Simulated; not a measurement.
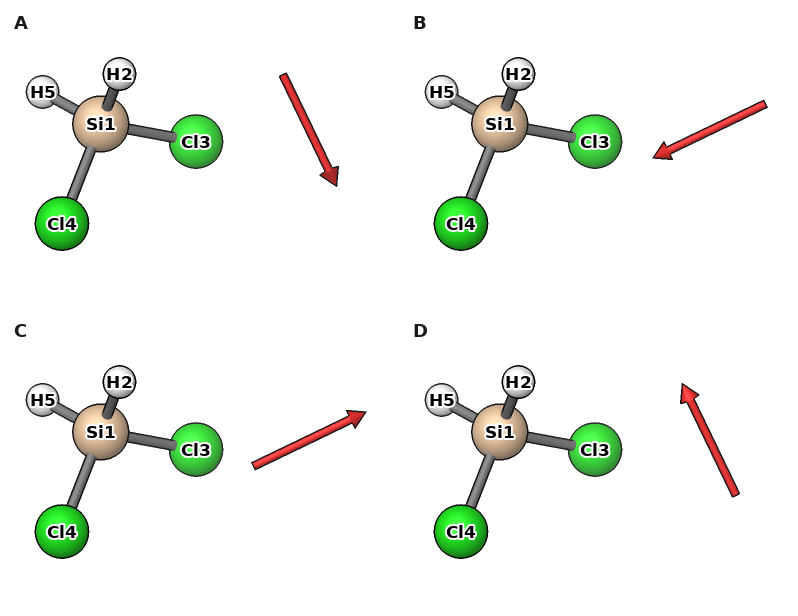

The same molecule four times, each with an arrow. The computed structure is the end point of a PBE0-D4/def2-TZVP optimisation. Properties computed with RKS PBE0-D4/def2-TZVP.

> Which arrow points along the dipole moment, from the negative to the positive end?

D. The dipole moment is 1.15 D; it points from the side of Cl3, Cl4 to the side of H2, H5 (the outermost atoms at the two ends).

The PBE0-D4/def2-TZVP vibrational analysis behind this (5 atoms in its input) needed 14 s on 4 threads of Arm Neoverse V2. The host was shared with other jobs. The program was a development build.
